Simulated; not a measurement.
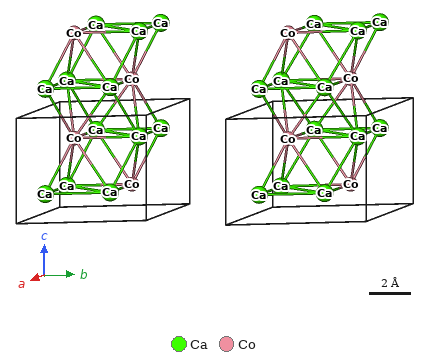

Two geometries of crystalline Ca3Co (built on the Ni3Sn (D0_19)_194 type) (coarse preliminary run), drawn at one scale. One is the start of a relaxation, the other its converged end. A ball-and-stick model of the cell of the calculation, repeated 1 × 1 × 2 with one cell outlined, seen slightly off an axis.

Computed with DFT PBE, scalar-relativistic, plane waves, PAW. (plane-wave cutoff 420 eV; k-point mesh 3 × 3 × 4; occupations gaussian; smearing width 0.1 eV; collinear spin; cell and atoms relaxed; force threshold 0.04 eV/Å; at most 70 steps)

### Which one is relaxed?

The right one is the relaxed one. Case: Ni3Sn (D0_19) type (P6_3/mmc, No. 194). After 4 accepted moves (5 points after the start) the energy has fallen by 0.906 eV per cell of the calculation. The largest force component goes from 1.1 to 0.04 eV/Å. Pressure: 5.71 GPa at the start and 0.16 GPa at the end. At 1 point the geometry stayed and the basis and grid were re-selected for the new cell (energy shift of 20.7 meV per cell of the calculation at most each time). The largest moves relative to the cell, 0.13 Å, are those of Ca atoms. Co stays in place. The volume changes by +17.1 %, with a = b 6.513 → 7.030 Å (+7.9 %), c 5.228 → 5.254 Å (+0.5 %). Near-neighbour distances that change, for instance: Ca–Ca 3.263 → 3.749 Å, Ca–Co 3.257 → 3.518 Å, Ca–Ca 3.222 → 3.404 Å, Ca–Ca 3.250 → 3.281 Å. The space group stays P6_3/mmc (No. 194). Cost: 2.3 min on 1 thread of Arm Neoverse V1 (shared host), peak memory 0.58 GiB.
